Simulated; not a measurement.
# Layer-resolved density of states of S/Pt(111)

The density of states of S/Pt(111), projected onto the atoms of each layer (PBE, 6 × 6 k-points in the plane). Symbols along the top name the layers, the dashed line is the Fermi level. The brightest or darkest 1 % of values share one colour.

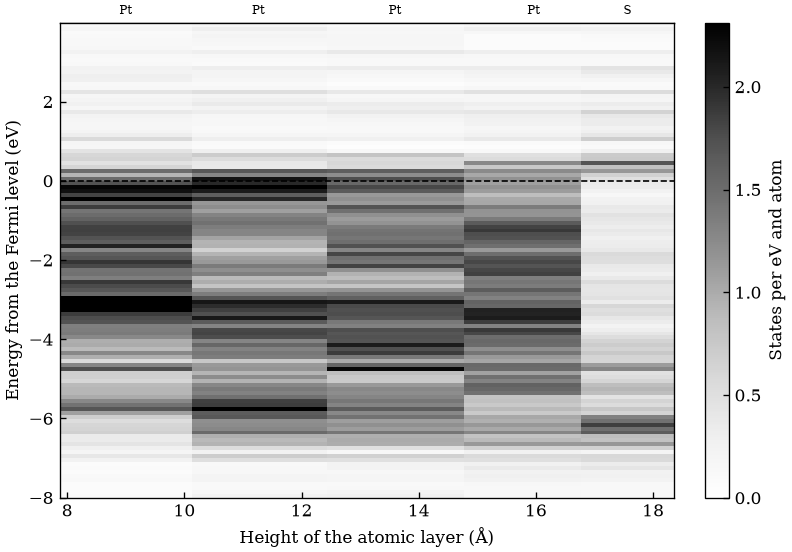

Within 1 eV of the Fermi level the Pt layer at 9.0 Å has the most states, 1.28 per eV and atom, and the S layer at 17.6 Å (one atom a cell, where full layers have four) the fewest, 0.51. There is one S atom to 26.6 Å² of surface. S sits on the upper face alone, in fcc hollows; whether it would rather sit elsewhere isn't told here. The lower face is bare. Spin–orbit coupling is left out.

Values given without a source come from calculations.

Run time: 2.6 min on 4 threads of Arm Neoverse V1, shared host (relaxation of atoms and DOS, PBE, Pt16S, 17 atoms, k-mesh 6×6×1, cutoff 420 eV).
